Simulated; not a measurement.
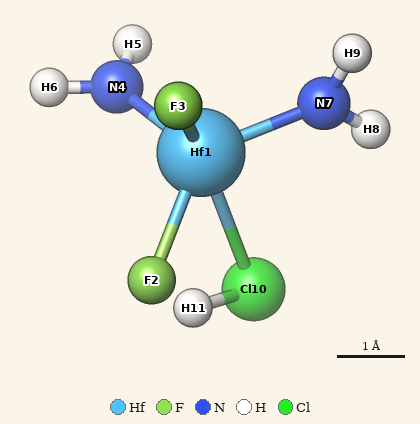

Fig. 1: The input geometry (ball-and-stick view, seen at a tilt; atoms are numbered from 1 in the order of the input). Sticks mark near contacts. Bond lengths as drawn: Cl–H 1.50 Å, Cl–Hf 2.76 Å, F–Hf 1.93 to 2.13 Å, Hf–N 2.03 Å and H–N 1.03 Å.

HfN$_{2}$H$_{5}$ClF$_{2}$: molecular dynamics (part 1 of 4)

- system: HfN$_{2}$H$_{5}$ClF$_{2}$
- method: RKS PBE/def2-SVP

It belongs to a series of runs on one base structure; here: dynamics from the highest image of the converged band. Figures and captions count atoms from 1; the log counts them from 0 in places.

## Input file
```yaml
crystal:
  periodic: [false, false, false]
  atoms:
    - { symbol: Hf, position_ang: [-0.363201, -0.006434, 0.103078] }
    - { symbol: F, position_ang: [-0.033776, 0.3998, 2.167391] }
    - { symbol: F, position_ang: [1.517321, -0.163126, -0.280102] }
    - { symbol: "N", position_ang: [-0.967295, 1.654716, -0.887549] }
    - { symbol: H, position_ang: [-1.630693, 1.714099, -1.667003] }
    - { symbol: H, position_ang: [-0.566084, 2.588112, -0.731352] }
    - { symbol: "N", position_ang: [-1.083554, -1.607528, -0.915541] }
    - { symbol: H, position_ang: [-1.951315, -2.116741, -0.71635] }
    - { symbol: H, position_ang: [-0.554202, -2.120494, -1.631268] }
    - { symbol: Cl, position_ang: [-2.513549, -0.418958, 1.781908] }
    - { symbol: H, position_ang: [-1.217851, 0.076553, 2.34939] }
basis:
  gaussian: { orbitals: def2-SVP }
hamiltonian:
  xc: pbe
md:
  timestep: 0.5
  n_steps: 200
  ensemble: nve
  temperature: 100.0
  initial_velocities: maxwell_boltzmann
  seed: 10459
```

Launched with:
```bash
dft run input.yaml --threads 4 --pin off --max-ram 5120MiB --backend cpu --events-out ev --progress --plain --runs-dir out
```

## What the program printed
```
Engine: dft, aarch64-unknown-linux-gnu
Functional definition: PBE
  parameter kappa = 0.804
  parameter beta = 0.06672455060314922
  exchange = pbe_x(kappa = kappa, mu = beta*pi^2/3)
  correlation = pbe_c(beta = beta)
1439 factors; their error is unknown
mean field evaluation 1: about -22288.1476 eV, gradient 1.0e2 eV
mean field evaluation 2: about -22147.4254 eV, gradient 2.5e2 eV
mean field evaluation 4: about -22307.1696 eV, gradient 2.0e1 eV
mean field evaluation 8: about -22308.0299 eV, gradient 5.1e-1 eV
mean field evaluation 16: about -22307.9266 eV, gradient 1.5e-3 eV
mean field -22307.92656568 eV, -819.8011804330 hartree, gradient 5.0e-5 eV, S^2 0.000000; 0 other end points of the search recorded, 0 dependent functions left out
the calculation of the forces begins
reference -22307.92664858 eV, -819.8011834796 hartree; 33, 33 occupied and 98, 98 virtual orbitals, 1439 factors
md step     0: t =     0.00 fs  T =   100.0 K  F+E_penalty+E_count = -22307.92656568 eV  E_kin = 0.116334 eV  conserved = -22307.81023168 eV  (31 SCF iters)
these checks for a lower state are left out or cut short: starts, cluster_reference, orbital_swaps, neighbouring_geometries, increment
1439 factors; their error is unknown
mean field -22307.92446733 eV, -819.8011033200 hartree, gradient 1.7e-5 eV, S^2 0.000000; 0 other end points of the search recorded, 0 dependent functions left out
the calculation of the forces begins
reference -22307.92455021 eV, -819.8011063657 hartree; 33, 33 occupied and 98, 98 virtual orbitals, 1439 factors
md step     1: t =     0.50 fs  T =    98.2 K  F+E_penalty+E_count = -22307.92446733 eV  E_kin = 0.114287 eV  conserved = -22307.81018016 eV  (31 SCF iters)
[... from here on the SCF iterations and repeated set-up lines of each step are left out, up to the last step ...]
md step     2: t =     1.00 fs  T =    93.7 K  F+E_penalty+E_count = -22307.91902290 eV  E_kin = 0.108960 eV  conserved = -22307.81006312 eV  (32 SCF iters)
md step     3: t =     1.50 fs  T =    87.8 K  F+E_penalty+E_count = -22307.91204331 eV  E_kin = 0.102115 eV  conserved = -22307.80992850 eV  (31 SCF iters)
md step     4: t =     2.00 fs  T =    82.4 K  F+E_penalty+E_count = -22307.90563325 eV  E_kin = 0.095809 eV  conserved = -22307.80982425 eV  (31 SCF iters)
md step     5: t =     2.50 fs  T =    78.8 K  F+E_penalty+E_count = -22307.90143141 eV  E_kin = 0.091648 eV  conserved = -22307.80978383 eV  (31 SCF iters)
md step     6: t =     3.00 fs  T =    77.6 K  F+E_penalty+E_count = -22307.90007424 eV  E_kin = 0.090256 eV  conserved = -22307.80981831 eV  (31 SCF iters)
md step     7: t =     3.50 fs  T =    78.3 K  F+E_penalty+E_count = -22307.90101846 eV  E_kin = 0.091104 eV  conserved = -22307.80991445 eV  (31 SCF iters)
md step     8: t =     4.00 fs  T =    79.7 K  F+E_penalty+E_count = -22307.90275890 eV  E_kin = 0.092722 eV  conserved = -22307.81003668 eV  (31 SCF iters)
md step     9: t =     4.50 fs  T =    80.2 K  F+E_penalty+E_count = -22307.90339457 eV  E_kin = 0.093258 eV  conserved = -22307.81013665 eV  (31 SCF iters)
md step    10: t =     5.00 fs  T =    78.4 K  F+E_penalty+E_count = -22307.90139148 eV  E_kin = 0.091223 eV  conserved = -22307.81016849 eV  (31 SCF iters)
md step    11: t =     5.50 fs  T =    74.1 K  F+E_penalty+E_count = -22307.89629059 eV  E_kin = 0.086181 eV  conserved = -22307.81010960 eV  (32 SCF iters)
md step    12: t =     6.00 fs  T =    68.0 K  F+E_penalty+E_count = -22307.88904503 eV  E_kin = 0.079069 eV  conserved = -22307.80997642 eV  (31 SCF iters)
md step    13: t =     6.50 fs  T =    61.8 K  F+E_penalty+E_count = -22307.88174476 eV  E_kin = 0.071920 eV  conserved = -22307.80982490 eV  (31 SCF iters)
md step    14: t =     7.00 fs  T =    57.6 K  F+E_penalty+E_count = -22307.87674158 eV  E_kin = 0.067014 eV  conserved = -22307.80972723 eV  (32 SCF iters)
md step    15: t =     7.50 fs  T =    56.6 K  F+E_penalty+E_count = -22307.87554394 eV  E_kin = 0.065811 eV  conserved = -22307.80973286 eV  (31 SCF iters)
md step    16: t =     8.00 fs  T =    58.6 K  F+E_penalty+E_count = -22307.87806643 eV  E_kin = 0.068227 eV  conserved = -22307.80983902 eV  (31 SCF iters)
md step    17: t =     8.50 fs  T =    62.5 K  F+E_penalty+E_count = -22307.88266770 eV  E_kin = 0.072674 eV  conserved = -22307.80999335 eV  (31 SCF iters)
md step    18: t =     9.00 fs  T =    66.0 K  F+E_penalty+E_count = -22307.88694679 eV  E_kin = 0.076822 eV  conserved = -22307.81012463 eV  (31 SCF iters)
md step    19: t =     9.50 fs  T =    67.6 K  F+E_penalty+E_count = -22307.88883623 eV  E_kin = 0.078656 eV  conserved = -22307.81018017 eV  (52 SCF iters)
md step    20: t =    10.00 fs  T =    66.4 K  F+E_penalty+E_count = -22307.88742717 eV  E_kin = 0.077281 eV  conserved = -22307.81014651 eV  (32 SCF iters)
md step    21: t =    10.50 fs  T =    62.9 K  F+E_penalty+E_count = -22307.88319923 eV  E_kin = 0.073152 eV  conserved = -22307.81004736 eV  (32 SCF iters)
md step    22: t =    11.00 fs  T =    58.2 K  F+E_penalty+E_count = -22307.87767061 eV  E_kin = 0.067744 eV  conserved = -22307.80992698 eV  (32 SCF iters)
md step    23: t =    11.50 fs  T =    54.1 K  F+E_penalty+E_count = -22307.87271237 eV  E_kin = 0.062881 eV  conserved = -22307.80983127 eV  (32 SCF iters)
md step    24: t =    12.00 fs  T =    51.6 K  F+E_penalty+E_count = -22307.86982323 eV  E_kin = 0.060030 eV  conserved = -22307.80979357 eV  (31 SCF iters)
md step    25: t =    12.50 fs  T =    51.4 K  F+E_penalty+E_count = -22307.86959818 eV  E_kin = 0.059772 eV  conserved = -22307.80982610 eV  (31 SCF iters)
md step    26: t =    13.00 fs  T =    53.0 K  F+E_penalty+E_count = -22307.87152938 eV  E_kin = 0.061611 eV  conserved = -22307.80991798 eV  (32 SCF iters)
md step    27: t =    13.50 fs  T =    55.1 K  F+E_penalty+E_count = -22307.87418294 eV  E_kin = 0.064146 eV  conserved = -22307.81003695 eV  (33 SCF iters)
md step    28: t =    14.00 fs  T =    56.4 K  F+E_penalty+E_count = -22307.87571465 eV  E_kin = 0.065577 eV  conserved = -22307.81013729 eV  (33 SCF iters)
md step    29: t =    14.50 fs  T =    55.4 K  F+E_penalty+E_count = -22307.87459153 eV  E_kin = 0.064417 eV  conserved = -22307.81017424 eV  (32 SCF iters)
md step    30: t =    15.00 fs  T =    51.7 K  F+E_penalty+E_count = -22307.87028541 eV  E_kin = 0.060162 eV  conserved = -22307.81012341 eV  (33 SCF iters)
md step    31: t =    15.50 fs  T =    46.1 K  F+E_penalty+E_count = -22307.86363793 eV  E_kin = 0.053642 eV  conserved = -22307.80999627 eV  (33 SCF iters)
md step    32: t =    16.00 fs  T =    40.2 K  F+E_penalty+E_count = -22307.85665610 eV  E_kin = 0.046812 eV  conserved = -22307.80984373 eV  (33 SCF iters)
md step    33: t =    16.50 fs  T =    36.1 K  F+E_penalty+E_count = -22307.85171833 eV  E_kin = 0.041984 eV  conserved = -22307.80973474 eV  (33 SCF iters)
md step    34: t =    17.00 fs  T =    35.1 K  F+E_penalty+E_count = -22307.85051546 eV  E_kin = 0.040795 eV  conserved = -22307.80972067 eV  (31 SCF iters)
md step    35: t =    17.50 fs  T =    37.4 K  F+E_penalty+E_count = -22307.85326750 eV  E_kin = 0.043461 eV  conserved = -22307.80980614 eV  (31 SCF iters)
md step    36: t =    18.00 fs  T =    41.9 K  F+E_penalty+E_count = -22307.85865243 eV  E_kin = 0.048705 eV  conserved = -22307.80994714 eV  (31 SCF iters)
md step    37: t =    18.50 fs  T =    46.8 K  F+E_penalty+E_count = -22307.86447470 eV  E_kin = 0.054397 eV  conserved = -22307.81007748 eV  (31 SCF iters)
md step    38: t =    19.00 fs  T =    50.3 K  F+E_penalty+E_count = -22307.86868188 eV  E_kin = 0.058538 eV  conserved = -22307.81014353 eV  (32 SCF iters)
md step    39: t =    19.50 fs  T =    51.6 K  F+E_penalty+E_count = -22307.87020181 eV  E_kin = 0.060076 eV  conserved = -22307.81012613 eV  (32 SCF iters)
md step    40: t =    20.00 fs  T =    50.9 K  F+E_penalty+E_count = -22307.86925677 eV  E_kin = 0.059214 eV  conserved = -22307.81004266 eV  (32 SCF iters)
md step    41: t =    20.50 fs  T =    49.2 K  F+E_penalty+E_count = -22307.86711703 eV  E_kin = 0.057185 eV  conserved = -22307.80993194 eV  (31 SCF iters)
md step    42: t =    21.00 fs  T =    47.8 K  F+E_penalty+E_count = -22307.86549634 eV  E_kin = 0.055658 eV  conserved = -22307.80983796 eV  (31 SCF iters)
md step    43: t =    21.50 fs  T =    48.2 K  F+E_penalty+E_count = -22307.86585728 eV  E_kin = 0.056062 eV  conserved = -22307.80979571 eV  (31 SCF iters)
md step    44: t =    22.00 fs  T =    50.7 K  F+E_penalty+E_count = -22307.86885944 eV  E_kin = 0.059039 eV  conserved = -22307.80982065 eV  (31 SCF iters)
md step    45: t =    22.50 fs  T =    55.2 K  F+E_penalty+E_count = -22307.87410535 eV  E_kin = 0.064199 eV  conserved = -22307.80990666 eV  (31 SCF iters)
md step    46: t =    23.00 fs  T =    60.4 K  F+E_penalty+E_count = -22307.88024345 eV  E_kin = 0.070218 eV  conserved = -22307.81002587 eV  (32 SCF iters)
md step    47: t =    23.50 fs  T =    64.7 K  F+E_penalty+E_count = -22307.88541500 eV  E_kin = 0.075280 eV  conserved = -22307.81013504 eV  (31 SCF iters)
md step    48: t =    24.00 fs  T =    66.8 K  F+E_penalty+E_count = -22307.88793425 eV  E_kin = 0.077745 eV  conserved = -22307.81018938 eV  (31 SCF iters)
md step    49: t =    24.50 fs  T =    66.0 K  F+E_penalty+E_count = -22307.88698536 eV  E_kin = 0.076825 eV  conserved = -22307.81016060 eV  (32 SCF iters)
md step    50: t =    25.00 fs  T =    62.7 K  F+E_penalty+E_count = -22307.88304770 eV  E_kin = 0.072994 eV  conserved = -22307.81005414 eV  (32 SCF iters)
md step    51: t =    25.50 fs  T =    58.3 K  F+E_penalty+E_count = -22307.87779313 eV  E_kin = 0.067880 eV  conserved = -22307.80991343 eV  (32 SCF iters)
md step    52: t =    26.00 fs  T =    54.7 K  F+E_penalty+E_count = -22307.87340457 eV  E_kin = 0.063601 eV  conserved = -22307.80980309 eV  (51 SCF iters)
md step    53: t =    26.50 fs  T =    53.1 K  F+E_penalty+E_count = -22307.87158544 eV  E_kin = 0.061810 eV  conserved = -22307.80977528 eV  (31 SCF iters)
md step    54: t =    27.00 fs  T =    54.1 K  F+E_penalty+E_count = -22307.87276640 eV  E_kin = 0.062926 eV  conserved = -22307.80984021 eV  (32 SCF iters)
md step    55: t =    27.50 fs  T =    56.7 K  F+E_penalty+E_count = -22307.87594835 eV  E_kin = 0.065987 eV  conserved = -22307.80996151 eV  (32 SCF iters)
md step    56: t =    28.00 fs  T =    59.5 K  F+E_penalty+E_count = -22307.87925399 eV  E_kin = 0.069175 eV  conserved = -22307.81007860 eV  (32 SCF iters)
md step    57: t =    28.50 fs  T =    60.8 K  F+E_penalty+E_count = -22307.88085546 eV  E_kin = 0.070716 eV  conserved = -22307.81013949 eV  (31 SCF iters)
md step    58: t =    29.00 fs  T =    59.9 K  F+E_penalty+E_count = -22307.87978459 eV  E_kin = 0.069662 eV  conserved = -22307.81012282 eV  (31 SCF iters)
md step    59: t =    29.50 fs  T =    56.9 K  F+E_penalty+E_count = -22307.87627883 eV  E_kin = 0.066238 eV  conserved = -22307.81004127 eV  (31 SCF iters)
md step    60: t =    30.00 fs  T =    53.0 K  F+E_penalty+E_count = -22307.87159818 eV  E_kin = 0.061668 eV  conserved = -22307.80993033 eV  (32 SCF iters)
md step    61: t =    30.50 fs  T =    49.6 K  F+E_penalty+E_count = -22307.86747660 eV  E_kin = 0.057645 eV  conserved = -22307.80983208 eV  (31 SCF iters)
md step    62: t =    31.00 fs  T =    47.9 K  F+E_penalty+E_count = -22307.86545862 eV  E_kin = 0.055677 eV  conserved = -22307.80978112 eV  (31 SCF iters)
md step    63: t =    31.50 fs  T =    48.6 K  F+E_penalty+E_count = -22307.86634761 eV  E_kin = 0.056552 eV  conserved = -22307.80979536 eV  (31 SCF iters)
md step    64: t =    32.00 fs  T =    51.6 K  F+E_penalty+E_count = -22307.86991983 eV  E_kin = 0.060049 eV  conserved = -22307.80987133 eV  (32 SCF iters)
md step    65: t =    32.50 fs  T =    55.9 K  F+E_penalty+E_count = -22307.87498015 eV  E_kin = 0.064995 eV  conserved = -22307.80998474 eV  (32 SCF iters)
md step    66: t =    33.00 fs  T =    59.9 K  F+E_penalty+E_count = -22307.87975373 eV  E_kin = 0.069658 eV  conserved = -22307.81009551 eV  (31 SCF iters)
md step    67: t =    33.50 fs  T =    62.2 K  F+E_penalty+E_count = -22307.88251901 eV  E_kin = 0.072359 eV  conserved = -22307.81016040 eV  (31 SCF iters)
md step    68: t =    34.00 fs  T =    62.0 K  F+E_penalty+E_count = -22307.88228126 eV  E_kin = 0.072131 eV  conserved = -22307.81015031 eV  (31 SCF iters)
md step    69: t =    34.50 fs  T =    59.4 K  F+E_penalty+E_count = -22307.87921333 eV  E_kin = 0.069146 eV  conserved = -22307.81006697 eV  (31 SCF iters)
md step    70: t =    35.00 fs  T =    55.6 K  F+E_penalty+E_count = -22307.87461615 eV  E_kin = 0.064669 eV  conserved = -22307.80994747 eV  (31 SCF iters)
md step    71: t =    35.50 fs  T =    52.0 K  F+E_penalty+E_count = -22307.87033990 eV  E_kin = 0.060491 eV  conserved = -22307.80984904 eV  (31 SCF iters)
md step    72: t =    36.00 fs  T =    49.9 K  F+E_penalty+E_count = -22307.86790152 eV  E_kin = 0.058081 eV  conserved = -22307.80982017 eV  (32 SCF iters)
md step    73: t =    36.50 fs  T =    49.7 K  F+E_penalty+E_count = -22307.86774675 eV  E_kin = 0.057874 eV  conserved = -22307.80987321 eV  (31 SCF iters)
md step    74: t =    37.00 fs  T =    50.8 K  F+E_penalty+E_count = -22307.86906053 eV  E_kin = 0.059082 eV  conserved = -22307.80997885 eV  (31 SCF iters)
md step    75: t =    37.50 fs  T =    51.7 K  F+E_penalty+E_count = -22307.87021086 eV  E_kin = 0.060127 eV  conserved = -22307.81008430 eV  (32 SCF iters)
md step    76: t =    38.00 fs  T =    51.1 K  F+E_penalty+E_count = -22307.86955528 eV  E_kin = 0.059413 eV  conserved = -22307.81014183 eV  (31 SCF iters)
md step    77: t =    38.50 fs  T =    48.2 K  F+E_penalty+E_count = -22307.86618276 eV  E_kin = 0.056053 eV  conserved = -22307.81012930 eV  (31 SCF iters)
md step    78: t =    39.00 fs  T =    43.2 K  F+E_penalty+E_count = -22307.86027048 eV  E_kin = 0.050216 eV  conserved = -22307.81005467 eV  (31 SCF iters)
md step    79: t =    39.50 fs  T =    37.0 K  F+E_penalty+E_count = -22307.85297118 eV  E_kin = 0.043023 eV  conserved = -22307.80994793 eV  (32 SCF iters)
md step    80: t =    40.00 fs  T =    31.0 K  F+E_penalty+E_count = -22307.84594966 eV  E_kin = 0.036102 eV  conserved = -22307.80984748 eV  (32 SCF iters)
md step    81: t =    40.50 fs  T =    26.6 K  F+E_penalty+E_count = -22307.84077989 eV  E_kin = 0.030993 eV  conserved = -22307.80978696 eV  (32 SCF iters)
md step    82: t =    41.00 fs  T =    24.6 K  F+E_penalty+E_count = -22307.83841142 eV  E_kin = 0.028625 eV  conserved = -22307.80978593 eV  (31 SCF iters)
md step    83: t =    41.50 fs  T =    24.9 K  F+E_penalty+E_count = -22307.83885987 eV  E_kin = 0.029015 eV  conserved = -22307.80984439 eV  (32 SCF iters)
md step    84: t =    42.00 fs  T =    26.9 K  F+E_penalty+E_count = -22307.84121063 eV  E_kin = 0.031269 eV  conserved = -22307.80994189 eV  (32 SCF iters)
md step    85: t =    42.50 fs  T =    29.1 K  F+E_penalty+E_count = -22307.84394795 eV  E_kin = 0.033906 eV  conserved = -22307.81004194 eV  (51 SCF iters)
md step    86: t =    43.00 fs  T =    30.5 K  F+E_penalty+E_count = -22307.84553019 eV  E_kin = 0.035427 eV  conserved = -22307.81010367 eV  (32 SCF iters)
md step    87: t =    43.50 fs  T =    30.0 K  F+E_penalty+E_count = -22307.84502528 eV  E_kin = 0.034927 eV  conserved = -22307.81009853 eV  (31 SCF iters)
md step    88: t =    44.00 fs  T =    28.0 K  F+E_penalty+E_count = -22307.84254411 eV  E_kin = 0.032518 eV  conserved = -22307.81002606 eV  (31 SCF iters)
md step    89: t =    44.50 fs  T =    25.2 K  F+E_penalty+E_count = -22307.83923298 eV  E_kin = 0.029314 eV  conserved = -22307.80991899 eV  (32 SCF iters)
md step    90: t =    45.00 fs  T =    23.1 K  F+E_penalty+E_count = -22307.83675940 eV  E_kin = 0.026929 eV  conserved = -22307.80982993 eV  (32 SCF iters)
md step    91: t =    45.50 fs  T =    22.9 K  F+E_penalty+E_count = -22307.83650160 eV  E_kin = 0.026697 eV  conserved = -22307.80980429 eV  (32 SCF iters)
md step    92: t =    46.00 fs  T =    24.9 K  F+E_penalty+E_count = -22307.83885548 eV  E_kin = 0.029001 eV  conserved = -22307.80985496 eV  (32 SCF iters)
md step    93: t =    46.50 fs  T =    28.4 K  F+E_penalty+E_count = -22307.84303431 eV  E_kin = 0.033078 eV  conserved = -22307.80995667 eV  (32 SCF iters)
md step    94: t =    47.00 fs  T =    32.1 K  F+E_penalty+E_count = -22307.84745149 eV  E_kin = 0.037390 eV  conserved = -22307.81006185 eV  (31 SCF iters)
md step    95: t =    47.50 fs  T =    34.7 K  F+E_penalty+E_count = -22307.85045078 eV  E_kin = 0.040325 eV  conserved = -22307.81012583 eV  (32 SCF iters)
md step    96: t =    48.00 fs  T =    35.1 K  F+E_penalty+E_count = -22307.85100090 eV  E_kin = 0.040874 eV  conserved = -22307.81012647 eV  (31 SCF iters)
md step    97: t =    48.50 fs  T =    33.5 K  F+E_penalty+E_count = -22307.84905405 eV  E_kin = 0.038985 eV  conserved = -22307.81006856 eV  (31 SCF iters)
md step    98: t =    49.00 fs  T =    30.5 K  F+E_penalty+E_count = -22307.84548157 eV  E_kin = 0.035504 eV  conserved = -22307.80997804 eV  (32 SCF iters)
md step    99: t =    49.50 fs  T =    27.3 K  F+E_penalty+E_count = -22307.84167911 eV  E_kin = 0.031790 eV  conserved = -22307.80988905 eV  (31 SCF iters)
md step   100: t =    50.00 fs  T =    25.1 K  F+E_penalty+E_count = -22307.83903043 eV  E_kin = 0.029198 eV  conserved = -22307.80983248 eV  (31 SCF iters)
md step   101: t =    50.50 fs  T =    24.6 K  F+E_penalty+E_count = -22307.83841682 eV  E_kin = 0.028590 eV  conserved = -22307.80982719 eV  (31 SCF iters)
md step   102: t =    51.00 fs  T =    25.8 K  F+E_penalty+E_count = -22307.83991859 eV  E_kin = 0.030044 eV  conserved = -22307.80987445 eV  (31 SCF iters)
md step   103: t =    51.50 fs  T =    28.2 K  F+E_penalty+E_count = -22307.84279786 eV  E_kin = 0.032841 eV  conserved = -22307.80995668 eV  (31 SCF iters)
md step   104: t =    52.00 fs  T =    30.7 K  F+E_penalty+E_count = -22307.84577977 eV  E_kin = 0.035738 eV  conserved = -22307.81004155 eV  (31 SCF iters)
md step   105: t =    52.50 fs  T =    32.2 K  F+E_penalty+E_count = -22307.84756118 eV  E_kin = 0.037468 eV  conserved = -22307.81009271 eV  (31 SCF iters)
md step   106: t =    53.00 fs  T =    32.1 K  F+E_penalty+E_count = -22307.84737501 eV  E_kin = 0.037290 eV  conserved = -22307.81008488 eV  (31 SCF iters)
```

Time and hardware: the PBE/def2-SVP dynamics run behind this (11 atoms in its input) took 5.9 min of wall time on 4 threads of Arm Neoverse V1, with a peak memory of 0.2 GiB. The host was shared, and the program was a development build.
